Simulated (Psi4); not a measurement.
**Run report: CH4FSi (charge +1), single-point calculation**

System: CH4FSi, charge +1.
Method: CISD/6-31G, RHF (Psi4 1.11).

The geometry is that of the parent species in another charge or spin state. The geometry comes from this level: PBE0-D4/def2-TZVP.

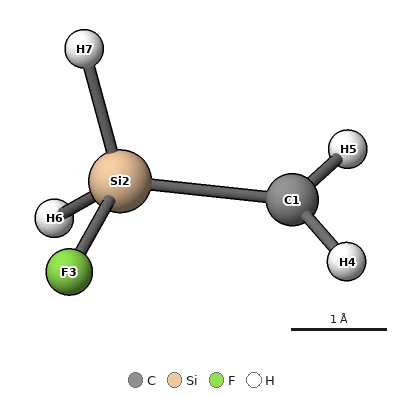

*The input geometry (ball-and-stick view, seen at a tilt; atoms are numbered from 1 in the order of the input).*

**The input (job.dat)**
```
memory 1600 mb

molecule mol {
  1 1
  C     -1.64765221     0.53120201    -1.16369335
  Si     1.11229280    -0.29725392     0.74171750
  F      1.23323527    -3.30607586     1.04029423
  H     -2.90261933    -0.88061237    -1.96248058
  H     -2.14672888     2.47686403    -1.58340152
  H      0.96357135     0.81371607     3.31703627
  H      3.50355224     0.53384763    -0.47564407
  units bohr
}

set scf_type pk
set freeze_core true
set num_roots 3
set calc_s_squared true

energy_value, wavefunction = energy('cisd/6-31G', return_wfn=True)
print_variables()
```

Hardware: 1 thread of Intel Xeon (Sapphire Rapids), 16 GiB of memory available, shared host.

Command:
```bash
psi4 -n 1 job.dat job.out
```

**Output**
```
Psi4 1.11 release

   => Loading Basis Set <=

    Name: 6-31G
    Role: ORBITAL
    Keyword: BASIS

         ---------------------------------------------------------
                                   SCF
                              RHF Reference
                        1 Threads,   1525 MiB Core
         ---------------------------------------------------------

  ==> Geometry <==

    Molecular point group: c1
    Full point group: C1

    Geometry (in Bohr), charge = 1, multiplicity = 1:

       Center              X                  Y                   Z               Mass
    ------------   -----------------  -----------------  -----------------  -----------------
         C           -2.190284435092     1.511815294619    -1.573818165618    12.000000000000
         SI           0.569660574908     0.683359364619     0.331592684382    27.976926534650
         F            0.690603044908    -2.325462575381     0.630169414382    18.998403162730
         H           -3.445251555092     0.100000914619    -2.372605395618     1.007825032230
         H           -2.689361105092     3.457477314619    -1.993526335618     1.007825032230
         H            0.420939124908     1.794329354619     2.906911454382     1.007825032230
         H            2.960920014908     1.514460914619    -0.885768885618     1.007825032230

  Running in c1 symmetry.

  Rotational constants: A =      0.71334  B =      0.24051  C =      0.19196 [cm^-1]
  Rotational constants: A =  21385.41274  B =   7210.30810  C =   5754.82592 [MHz]
  Nuclear repulsion =  107.849747826140572

  Charge       = 1
  Multiplicity = 1
  Electrons    = 32
  Nalpha       = 16
  Nbeta        = 16

  ==> Algorithm <==

  SCF Algorithm Type is PK.
  DIIS enabled.
  MOM disabled.
  Fractional occupation disabled.
  Guess Type is SAD.
  Energy threshold   = 1.00e-08
  Density threshold  = 1.00e-08
  Integral threshold = 1.00e-12

  ==> Primary Basis <==

  Basis Set: 6-31G
    Blend: 6-31G
    Number of shells: 25
    Number of basis functions: 39
    Number of Cartesian functions: 39
    Spherical Harmonics?: false
    Max angular momentum: 1

  ==> Integral Setup <==

  Using in-core PK algorithm.
   Calculation information:
      Number of atoms:                   7
      Number of AO shells:              25
      Number of primitives:             70
      Number of atomic orbitals:        39
      Number of basis functions:        39

      Integral cutoff                 1.00e-12
      Number of threads:                 1

  Performing in-core PK
  Using 609180 doubles for integral storage.
  We computed 50649 shell quartets total.
  Whereas there are 52975 unique shell quartets.

  ==> DiskJK: Disk-Based J/K Matrices <==

    J tasked:                  Yes
    K tasked:                  Yes
    wK tasked:                  No
    Memory [MiB]:             1144
    Schwarz Cutoff:          1E-12

  Minimum eigenvalue in the overlap matrix is 2.4935406025E-02.
  Reciprocal condition number of the overlap matrix is 6.0053401413E-03.
    Using symmetric orthogonalization.

  ==> Pre-Iterations <==

  SCF Guess: Superposition of Atomic Densities via on-the-fly atomic UHF (no occupation information).

   -------------------------
    Irrep   Nso     Nmo
   -------------------------
     A         39      39
   -------------------------
    Total      39      39
   -------------------------

  ==> Iterations <==

                        Total Energy        Delta E     RMS |[F,P]|

   @RHF iter SAD:  -427.56127191346820   -4.27561e+02   0.00000e+00
   @RHF iter   1:  -428.04292131497084   -4.81649e-01   9.03147e-03 DIIS/ADIIS
   @RHF iter   2:  -428.10710503562609   -6.41837e-02   5.45777e-03 DIIS/ADIIS
   @RHF iter   3:  -428.12353038552169   -1.64253e-02   9.38051e-04 DIIS/ADIIS
   @RHF iter   4:  -428.12561918275594   -2.08880e-03   2.61491e-04 DIIS/ADIIS
   @RHF iter   5:  -428.12588203726614   -2.62855e-04   7.28149e-05 DIIS
   @RHF iter   6:  -428.12590436958919   -2.23323e-05   1.60431e-05 DIIS
   @RHF iter   7:  -428.12590520661774   -8.37029e-07   2.91864e-06 DIIS
   @RHF iter   8:  -428.12590522410875   -1.74910e-08   8.12993e-07 DIIS
   @RHF iter   9:  -428.12590522574959   -1.64084e-09   1.61484e-07 DIIS
   @RHF iter  10:  -428.12590522583196   -8.23661e-11   4.42570e-08 DIIS
   @RHF iter  11:  -428.12590522583997   -8.01492e-12   1.56406e-08 DIIS
   @RHF iter  12:  -428.12590522584139   -1.42109e-12   3.81395e-09 DIIS
  Energy and wave function converged.

  ==> Post-Iterations <==

    Orbital Energies [Eh]
    ---------------------

    Doubly Occupied:

       1A    -69.076751     2A    -26.461726     3A    -11.643615
       4A     -6.442007     5A     -4.547771     6A     -4.546695
       7A     -4.546186     8A     -1.768702     9A     -1.262616
      10A     -0.994559    11A     -0.936678    12A     -0.861229
      13A     -0.846510    14A     -0.825613    15A     -0.756643
      16A     -0.699747

    Virtual:

      17A     -0.286705    18A     -0.067780    19A     -0.035310
      20A      0.025814    21A      0.037108    22A      0.062558
      23A      0.080705    24A      0.127247    25A      0.149953
      26A      0.231965    27A      0.330546    28A      0.501283
      29A      0.541763    30A      0.560795    31A      0.870469
      32A      0.890876    33A      0.900633    34A      1.003286
      35A      1.005499    36A      1.416643    37A      1.427299
      38A      1.528241    39A      1.929513

    Final Occupation by Irrep:
              A
    DOCC [    16 ]
    NA   [    16 ]
    NB   [    16 ]

  @RHF Final Energy:  -428.12590522584139

   => Energetics <=

    Nuclear Repulsion Energy =            107.8497478261405718
    One-Electron Energy =                -799.5172136309732878
    Two-Electron Energy =                 263.5415605789913798
    Total Energy =                       -428.1259052258413931

Computation Completed

Properties will be evaluated at   0.000000,   0.000000,   0.000000 [a0]

Properties computed using the SCF density matrix

 Multipole Moments:

 ------------------------------------------------------------------------------------
     Multipole            Electronic (a.u.)      Nuclear  (a.u.)        Total (a.u.)
 ------------------------------------------------------------------------------------

 L = 1.  Multiply by 2.5417464519 to convert [e a0] to [Debye]
 Dipole X            :         -0.0060449           -1.7037847           -1.7098296
 Dipole Y            :         -2.1680566            4.5750282            2.4069716
 Dipole Z            :          0.1509022           -1.4740758           -1.3231736
 Magnitude           :                                                    3.2354007

 ------------------------------------------------------------------------------------

	total time  =          1 seconds =       0.02 minutes
 MINTS: Wrapper to libmints.

   Calculation information:
      Number of threads:                 1
      Number of atoms:                   7
      Number of AO shells:              25
      Number of SO shells:              25
      Number of primitives:             70
      Number of atomic orbitals:        39
      Number of basis functions:        39

      Number of irreps:                  1
      Integral cutoff                 1.00e-12
      Number of functions per irrep: [  39 ]

 OEINTS: Overlap, kinetic, potential, dipole, and quadrupole integrals
         stored in file 35.

      Computing two-electron integrals...done
      Computed 291847 non-zero two-electron integrals.
        Stored in file 33.

        ==> Transform all two-electron integrals <==

	Presorting SO-basis two-electron integrals.
	Sorting File: SO Ints (nn|nn) nbuckets = 1
	Constructing frozen core operators
	Starting first half-transformation.
	Sorting half-transformed integrals.
	First half integral transformation complete.
	Starting second half-transformation.
	Two-electron integral transformation complete.

	total time  =          0 seconds =       0.00 minutes

        **********************************************************
        *                                                        *
        *                   CCSD Integral Sort                   *
        *                                                        *
        **********************************************************

        CC integral sort will use                      3.49 mb

        Number of (ab|cd) temporary files:                2
        Number of (ab|ci) temporary files:                3
        Starting temporary file number:                 270

        Initial sort........done.

        Sort (IJ|KL)........done.
        Sort (IJ|KA) 1/2....done.
        Sort (IJ|KA) 2/2....done.
        Sort (IA|JB)........done.
        Sort (IJ|AB)........done.
        Sort (IA|BC) 1/3....done.
        Sort (IA|BC) 2/3....done.
        Sort (IA|BC) 3/3....done.
        Sort (AB|CD) 1/2....done.
        Sort (AB|CD) 2/2....done.

	total time  =          1 seconds =       0.02 minutes

        *******************************************************
        *                                                     *
        *                        CISD                         *
        *      Singles Doubles Configuration Interaction      *
        *                                                     *
        *                                                     *
        *******************************************************

  ==> Input parameters <==

        Freeze core orbitals?                 yes
        Use frozen natural orbitals?           no
        r_convergence:                  1.000e-07
        e_convergence:                  1.000e-06
        Number of DIIS vectors:                 8
        Number of frozen core orbitals:         7
        Number of active occupied orbitals:     9
        Number of active virtual orbitals:     23
        Number of frozen virtual orbitals:      0

  ==> Memory <==

        available memory =                           1525.88 mb
        minimum memory requirements for QCISD =         1.00 mb
        (T) algorithm:                                  0.81 mb (low-memory)
        memory requirements for QCISD(T) =              0.81 mb

  ==> Define tiling <==

        v(ab,cd) diagrams will be evaluated in   1 blocks.
        v(ab,ci) diagrams will be evaluated in   1 blocks over ov2.
        v(ab,ci) diagrams will be evaluated in   1 blocks over ov.

  Allocate cpu memory (     1.83 mb).....done.
  Initialize cpu memory..................done.

  Begin CISD iterations

   Iter  DIIS          Energy       d(Energy)          |d(T)|     time
      0   0 1   -0.2397279867   -0.2397279867    0.2532043194        0
      1   1 1   -0.2346124903    0.0051154964    0.0543713115        0
      2   2 1   -0.2435230334   -0.0089105431    0.0194491016        0
      3   3 1   -0.2445122397   -0.0009892063    0.0084285106        0
      4   4 1   -0.2447695006   -0.0002572609    0.0027010379        0
      5   5 1   -0.2447938272   -0.0000243266    0.0012753005        0
      6   6 1   -0.2447997616   -0.0000059344    0.0004885194        0
      7   7 1   -0.2448004472   -0.0000006856    0.0001709042        0
      8   8 1   -0.2448005480   -0.0000001008    0.0000670341        0
      9   8 2   -0.2448005648   -0.0000000168    0.0000253705        0
     10   8 3   -0.2448005677   -0.0000000028    0.0000113780        0
     11   8 4   -0.2448005682   -0.0000000005    0.0000032769        0
     12   8 5   -0.2448005682   -0.0000000000    0.0000011155        0
     13   8 6   -0.2448005682   -0.0000000000    0.0000003612        0
     14   8 7   -0.2448005682   -0.0000000000    0.0000001283        0
     15   8 8   -0.2448005682   -0.0000000000    0.0000000481        0

  CISD iterations converged!

  CISD variational energy:      -0.244800568209
  CISD transition energy:       -0.244800567853

        OS SCS-MP2 correlation energy:          -0.225776070301
        SS SCS-MP2 correlation energy:          -0.017193753810
        SCS-MP2 correlation energy:             -0.242969824112
      * SCS-MP2 total energy:                 -428.368875049953

        OS MP2 correlation energy:              -0.188146725251
        SS MP2 correlation energy:              -0.051581261431
        MP2 correlation energy:                 -0.239727986682
      * MP2 total energy:                     -428.365633212523

        OS CISD correlation energy:             -0.202735076451
        SS CISD correlation energy:             -0.042065491402
        CISD correlation energy:                -0.244800568209
      * CISD total energy:                    -428.370705794051

  Total time for CISD iterations:       0.05 s (user)
                                        0.17 s (system)
                                           0 s (total)

  Time per iteration:                   0.00 s (user)
                                        0.01 s (system)
                                        0.00 s (total)

	total time  =          0 seconds =       0.00 minutes

  Variable Map:
  ----------------------------------------------------------------------------
  "CISD CORRELATION ENERGY"               =>      -0.244800568209
  "CISD OPPOSITE-SPIN CORRELATION ENERGY" =>      -0.202735076451
  "CISD SAME-SPIN CORRELATION ENERGY"     =>      -0.042065491402
  "CISD TOTAL ENERGY"                     =>    -428.370705794051
  "CURRENT CORRELATION ENERGY"            =>      -0.244800568209
  "CURRENT ENERGY"                        =>    -428.370705794051
  "CURRENT REFERENCE ENERGY"              =>    -428.125905225841
  "DD SOLVATION ENERGY"                   =>       0.000000000000
  "HF KINETIC ENERGY"                     =>     428.491248260752
  "HF POTENTIAL ENERGY"                   =>    -856.617153486594
  "HF TOTAL ENERGY"                       =>    -428.125905225841
  "HF VIRIAL RATIO"                       =>       1.999147373403
  "MP2 CORRELATION ENERGY"                =>      -0.239727986682
  "MP2 DOUBLES ENERGY"                    =>      -0.239727986682
  "MP2 OPPOSITE-SPIN CORRELATION ENERGY"  =>      -0.188146725251
  "MP2 SAME-SPIN CORRELATION ENERGY"      =>      -0.051581261431
  "MP2 SINGLES ENERGY"                    =>       0.000000000000
  "MP2 TOTAL ENERGY"                      =>    -428.365633212523
  "NUCLEAR REPULSION ENERGY"              =>     107.849747826141
  "ONE-ELECTRON ENERGY"                   =>    -799.517213630973
  "PCM POLARIZATION ENERGY"               =>       0.000000000000
  "PE ENERGY"                             =>       0.000000000000
  "SCF ITERATION ENERGY"                  =>    -428.125905225841
  "SCF ITERATIONS"                        =>      12.000000000000
  "SCF TOTAL ENERGY"                      =>    -428.125905225841
  "TWO-ELECTRON ENERGY"                   =>     263.541560578991

  Array Variable Map:
  ----------------------------------------------------------------------------
  "CURRENT DIPOLE"                        =>      -1.709829578942 ... -1.323173635626 1 by 3
  "SCF DIPOLE"                            =>      -1.709829578942 ... -1.323173635626 1 by 3
  "SCF TOTAL ENERGIES"                    =>    -427.561271913468 ... -428.125905225841 1 by 13

    Psi4 run time: 0:00:02.22
```

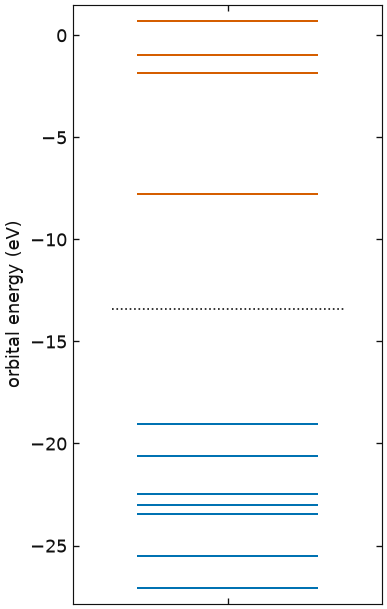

*Orbital energies near the frontier (SCF reference); the dotted line parts filled from empty levels, and levels within 0.02 eV of each other stand side by side.*

Highest filled −19.04 eV, lowest empty −7.80 eV, 11.24 eV apart.

**Key numbers**

```csv
quantity,value
outcome,converged
total energy,−428.370706 hartree
SCF energy,−428.125905 hartree
MP2 energy,−428.365633 hartree
correlation energy,−0.244801 hartree
basis functions,39
HOMO of the SCF reference,−19.04 eV
LUMO of the SCF reference,−7.80 eV
wall time,3.3 s
peak memory,0.2 GiB
```
